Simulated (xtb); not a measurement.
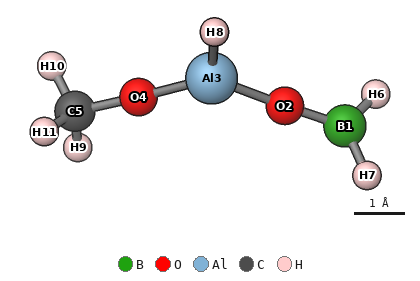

Figure 1. The input geometry (ball-and-stick view, seen at an oblique angle; atoms are numbered from 1 in the order of the input). Sticks mark near contacts.

# Geometry relaxation of CH₆AlBO₂ (part 1 of 4)

CH₆AlBO₂, SMILES B[O][AlH][O]C, computed with GFN2-xTB (xtb 6.7.1).

The geometry comes from this level: GFN2-xTB.

## Input file (start.xyz)
```
11
start
B      1.41242     1.67551     2.01817
O      0.83317     0.66349     1.38149
Al     0.13331    -0.66678     0.65616
O     -0.58256    -0.70256    -0.82131
C     -1.20425    -0.79864    -2.07152
H      0.78101     2.33544     2.76473
H      2.55358     1.90529     1.83253
H      0.18436    -1.93316     1.45309
H     -1.13842     0.15542    -2.59951
H     -2.25691    -1.06270    -1.94397
H     -0.71570    -1.57130    -2.66985
```

Launched with:
```bash
xtb start.xyz -u 0 --gfn 2 --ohess vtight --parallel 1 | tee out.txt
```

## Output
```
* xtb version 6.7.1
   ID    Z sym.   atoms
    1    5 B      1
    2    8 O      2, 4
    3   13 Al     3
    4    6 C      5
    5    1 H      6-11

           -------------------------------------------------
          |                Calculation Setup                |
           -------------------------------------------------

          program call               : xtb start.xyz -u 0 --gfn 2 --ohess vtight --parallel 1
          coordinate file            : start.xyz
          omp threads                :                     1

           -------------------------------------------------
          |                 G F N 2 - x T B                 |
           -------------------------------------------------

      * Hamiltonian:
        H0-scaling (s, p, d)           1.850000    2.230000    2.230000
        zeta-weighting                 0.500000
      * Dispersion:
        s8                             2.700000
        a1                             0.520000
        a2                             5.000000
        s9                             5.000000
      * Repulsion:
        kExp                           1.500000    1.000000
        rExp                           1.000000
      * Coulomb:
        alpha                          2.000000
        third order                    shell-resolved
        anisotropic                    true
        a3                             3.000000
        a5                             4.000000
        cn-shift                       1.200000
        cn-exp                         4.000000
        max-rad                        5.000000

          ...................................................
          :                      SETUP                      :
          :.................................................:
          :  # basis functions                  32          :
          :  # atomic orbitals                  31          :
          :  # shells                           17          :
          :  # electrons                        28          :
          :  max. iterations                   250          :
          :  Hamiltonian                  GFN2-xTB          :
          :  restarted?                      false          :
          :  GBSA solvation                  false          :
          :  PC potential                    false          :
          :  electronic temp.          300.0000000     K    :
          :  accuracy                    1.0000000          :
          :  -> integral cutoff          0.2500000E+02      :
          :  -> integral neglect         0.1000000E-07      :
          :  -> SCF convergence          0.1000000E-05 Eh   :
          :  -> wf. convergence          0.1000000E-03 e    :
          :  Broyden damping             0.4000000          :
          :  net charge                          0          :
          :  unpaired electrons                  0          :
          ...................................................

 iter      E             dE          RMSdq      gap      omega  full diag
   1    -15.7251495 -0.157251E+02  0.162E+01    4.17       0.0  T
   2    -15.9177972 -0.192648E+00  0.881E+00    4.33       1.0  T
   3    -15.9230167 -0.521957E-02  0.382E+00    3.56       1.0  T
   4    -15.9429553 -0.199385E-01  0.935E-01    4.29       1.0  T
   5    -15.9449741 -0.201886E-02  0.566E-01    4.33       1.0  T
   6    -15.9451177 -0.143580E-03  0.266E-01    4.31       1.0  T
   7    -15.9451629 -0.451861E-04  0.100E-01    4.36       1.0  T
   8    -15.9451719 -0.896670E-05  0.404E-02    4.39       1.0  T
   9    -15.9451748 -0.287756E-05  0.103E-02    4.38       2.9  T
  10    -15.9451752 -0.399134E-06  0.703E-03    4.38       4.3  T
  11    -15.9451753 -0.118563E-06  0.176E-03    4.38      17.1  T
  12    -15.9451753 -0.132074E-07  0.656E-04    4.38      46.0  T
  13    -15.9451753  0.597934E-09  0.391E-04    4.38      77.2  T

   *** convergence criteria satisfied after 13 iterations ***

         #    Occupation            Energy/Eh            Energy/eV
      -------------------------------------------------------------
         1        2.0000           -0.6871053             -18.6971
       ...           ...                  ...                  ...
         8        2.0000           -0.5066343             -13.7862
         9        2.0000           -0.4966526             -13.5146
        10        2.0000           -0.4764482             -12.9648
        11        2.0000           -0.4374968             -11.9049
        12        2.0000           -0.4340000             -11.8097
        13        2.0000           -0.4327025             -11.7744
        14        2.0000           -0.3995790             -10.8731 (HOMO)
        15                         -0.2386205              -6.4932 (LUMO)
        16                         -0.2197535              -5.9798
        17                         -0.1487584              -4.0479
        18                         -0.0603335              -1.6418
        19                         -0.0555732              -1.5122
       ...                                ...                  ...
        31                          1.1744276              31.9578
      -------------------------------------------------------------
                  HL-Gap            0.1609585 Eh            4.3799 eV
             Fermi-level           -0.3190998 Eh           -8.6831 eV

 SCC (total)                   0 d,  0 h,  0 min,  0.004 sec
 SCC setup                      ...        0 min,  0.000 sec (  1.332%)
 Dispersion                     ...        0 min,  0.000 sec (  0.761%)
 classical contributions        ...        0 min,  0.000 sec (  0.325%)
 integral evaluation            ...        0 min,  0.001 sec ( 16.479%)
 iterations                     ...        0 min,  0.002 sec ( 50.335%)
 molecular gradient             ...        0 min,  0.001 sec ( 29.651%)
 printout                       ...        0 min,  0.000 sec (  0.961%)

         :::::::::::::::::::::::::::::::::::::::::::::::::::::
         ::                     SUMMARY                     ::
         :::::::::::::::::::::::::::::::::::::::::::::::::::::
         :: total energy             -15.806934891595 Eh    ::
         :: gradient norm              0.001017074735 Eh/a0 ::
         :: HOMO-LUMO gap              4.379902477995 eV    ::
         ::.................................................::
         :: SCC energy               -15.945176321992 Eh    ::
         :: -> isotropic ES            0.085796119688 Eh    ::
         :: -> anisotropic ES          0.009486914719 Eh    ::
         :: -> anisotropic XC         -0.004323201301 Eh    ::
         :: -> dispersion             -0.004521051040 Eh    ::
         :: repulsion energy           0.138241430397 Eh    ::
         :: add. restraining           0.000000000000 Eh    ::
         :: total charge              -0.000000000000 e     ::
         :::::::::::::::::::::::::::::::::::::::::::::::::::::

      -----------------------------------------------------------
     |                   =====================                   |
     |                        A N C O P T                        |
     |                   =====================                   |
     |               Approximate Normal Coordinate               |
     |                Rational Function Optimizer                |
      -----------------------------------------------------------
      -----------------------------------------------------------
     |                   =====================                   |
     |                        A N C O P T                        |
     |                   =====================                   |
     |               Approximate Normal Coordinate               |
     |                Rational Function Optimizer                |
      -----------------------------------------------------------

          ...................................................
          :                      SETUP                      :
          :.................................................:
          :   optimization level         verytight          :
          :   max. optcycles                   220          :
          :   ANC micro-cycles                  20          :
          :   degrees of freedom                27          :
          :.................................................:
          :   RF solver                   davidson          :
          :   write xtbopt.log                true          :
          :   linear?                        false          :
          :   energy convergence         0.1000000E-06 Eh   :
          :   grad. convergence          0.2000000E-03 Eh/α :
          :   maxmium RF displ.          1.0000000          :
          :   Hlow (freq-cutoff)         0.1000000E-01      :
          :   Hmax (freq-cutoff)         5.0000000          :
          :   S6 in model hess.         20.0000000          :
          ...................................................

generating ANC from exact Hessian ...
Using Lindh-Hessian (1995)
 Shifting diagonal of input Hessian by    1.0353607321641702E-002
 Lowest  eigenvalues of input Hessian
    0.010000    0.010173    0.000000    0.000000    0.000000    0.000000
    0.000000    0.000000    0.010491    0.011326    0.011797    0.013168
    0.022714    0.040870    0.059852    0.086419    0.117371    0.121720
 Highest eigenvalues
    0.916246    1.072095    1.111095    1.163534    1.892056    2.241282

........................................................................
.............................. CYCLE    1 ..............................
........................................................................

 iter      E             dE          RMSdq      gap      omega  full diag
   1    -15.9451753 -0.159452E+02  0.415E-05    4.38       0.0  T
   2    -15.9451753 -0.213163E-11  0.274E-05    4.38    1101.8  T
   3    -15.9451753 -0.250466E-12  0.145E-05    4.38    2079.7  T
     SCC iter.                  ...        0 min,  0.001 sec
     gradient                   ...        0 min,  0.001 sec
 * total energy  :   -15.8069349 Eh     change       -0.9776233E-09 Eh
   gradient norm :     0.0010088 Eh/α   predicted     0.0000000E+00 (-100.00%)
   displ. norm   :     0.0243695 α      lambda       -0.4640924E-05
   maximum displ.:     0.0188121 α      in ANC's #3, #6, #2, ...

........................................................................
.............................. CYCLE    2 ..............................
........................................................................

 iter      E             dE          RMSdq      gap      omega  full diag
   1    -15.9450430 -0.159450E+02  0.860E-02    4.38       0.0  T
   2    -15.9450449 -0.186371E-05  0.482E-02    4.38       1.0  T
   3    -15.9450450 -0.931092E-07  0.144E-02    4.38       2.1  T
   4    -15.9450450 -0.232204E-07  0.345E-03    4.38       8.7  T
   5    -15.9450450 -0.138164E-07  0.147E-03    4.38      20.5  T
   6    -15.9450450 -0.191124E-09  0.170E-04    4.38     176.9  T
   7    -15.9450450 -0.220144E-10  0.713E-05    4.38     422.7  T
     SCC iter.                  ...        0 min,  0.001 sec
     gradient                   ...        0 min,  0.001 sec
 * total energy  :   -15.8069254 Eh     change        0.9497617E-05 Eh
   gradient norm :     0.0015116 Eh/α   predicted    -0.2322288E-05 (-124.45%)
   displ. norm   :     0.0205749 α      lambda       -0.1627652E-04
   maximum displ.:     0.0148052 α      in ANC's #3, #4, #7, ...

........................................................................
.............................. CYCLE    3 ..............................
........................................................................

 iter      E             dE          RMSdq      gap      omega  full diag
   1    -15.9449951 -0.159450E+02  0.719E-02    4.38       0.0  T
   2    -15.9449961 -0.929277E-06  0.432E-02    4.38       1.0  T
   3    -15.9449961 -0.559317E-07  0.103E-02    4.38       2.9  T
   4    -15.9449962 -0.179061E-07  0.296E-03    4.38      10.2  T
   5    -15.9449962 -0.526372E-08  0.119E-03    4.38      25.2  T
   6    -15.9449962  0.267519E-11  0.501E-04    4.38      60.2  T
   7    -15.9449962 -0.796732E-10  0.953E-05    4.38     316.5  T
     SCC iter.                  ...        0 min,  0.001 sec
     gradient                   ...        0 min,  0.001 sec
 * total energy  :   -15.8069367 Eh     change       -0.1135231E-04 Eh
   gradient norm :     0.0004931 Eh/α   predicted    -0.8138714E-05 ( -28.31%)
   displ. norm   :     0.0156583 α      lambda       -0.2049769E-05
   maximum displ.:     0.0132237 α      in ANC's #6, #3, #1, ...

........................................................................
.............................. CYCLE    4 ..............................
........................................................................

 iter      E             dE          RMSdq      gap      omega  full diag
   1    -15.9450113 -0.159450E+02  0.496E-02    4.38       0.0  T
   2    -15.9450129 -0.158223E-05  0.240E-02    4.38       1.3  T
   3    -15.9450130 -0.598157E-07  0.105E-02    4.38       2.9  T
   4    -15.9450130 -0.232015E-08  0.178E-03    4.38      17.0  T
   5    -15.9450130 -0.260432E-08  0.827E-04    4.38      36.4  T
   6    -15.9450130 -0.748202E-11  0.101E-04    4.38     299.3  T
     SCC iter.                  ...        0 min,  0.001 sec
     gradient                   ...        0 min,  0.001 sec
 * total energy  :   -15.8069340 Eh     change        0.2704810E-05 Eh
   gradient norm :     0.0007057 Eh/α   predicted    -0.1023412E-05 (-137.84%)
   displ. norm   :     0.0139836 α      lambda       -0.5186836E-05
   maximum displ.:     0.0098163 α      in ANC's #4, #2, #6, ...

........................................................................
.............................. CYCLE    5 ..............................
........................................................................

 iter      E             dE          RMSdq      gap      omega  full diag
   1    -15.9450222 -0.159450E+02  0.632E-02    4.38       0.0  T
   2    -15.9450242 -0.199328E-05  0.295E-02    4.38       1.0  T
   3    -15.9450243 -0.742301E-07  0.120E-02    4.38       2.5  T
   4    -15.9450243 -0.786194E-08  0.131E-03    4.38      22.9  T
   5    -15.9450243 -0.255532E-09  0.717E-04    4.38      42.0  T
   6    -15.9450243 -0.243832E-09  0.101E-04    4.38     299.2  T
     SCC iter.                  ...        0 min,  0.001 sec
     gradient                   ...        0 min,  0.001 sec
 * total energy  :   -15.8069372 Eh     change       -0.3189348E-05 Eh
   gradient norm :     0.0004100 Eh/α   predicted    -0.2595675E-05 ( -18.61%)
   displ. norm   :     0.0127756 α      lambda       -0.1387131E-05
   maximum displ.:     0.0090922 α      in ANC's #4, #6, #1, ...

........................................................................
.............................. CYCLE    6 ..............................
........................................................................

 iter      E             dE          RMSdq      gap      omega  full diag
   1    -15.9449856 -0.159450E+02  0.506E-02    4.38       0.0  T
   2    -15.9449856 -0.298774E-07  0.319E-02    4.38       1.0  T
   3    -15.9449856  0.444752E-08  0.288E-03    4.38      10.5  T
   4    -15.9449856 -0.107169E-07  0.773E-04    4.38      39.0  T
   5    -15.9449856 -0.262313E-09  0.390E-04    4.38      77.3  T
     SCC iter.                  ...        0 min,  0.001 sec
     gradient                   ...        0 min,  0.001 sec
 * total energy  :   -15.8069375 Eh     change       -0.3055294E-06 Eh
   gradient norm :     0.0003931 Eh/α   predicted    -0.6941134E-06 ( 127.18%)
   displ. norm   :     0.0064050 α      lambda       -0.6273833E-06
   maximum displ.:     0.0040509 α      in ANC's #6, #1, #4, ...
```

The xtb run behind this (11 atoms in its input) took 0.24 s of wall time on one thread of Intel Xeon 6975P-C (Granite Rapids). The host was shared with other jobs, which can slow a run.
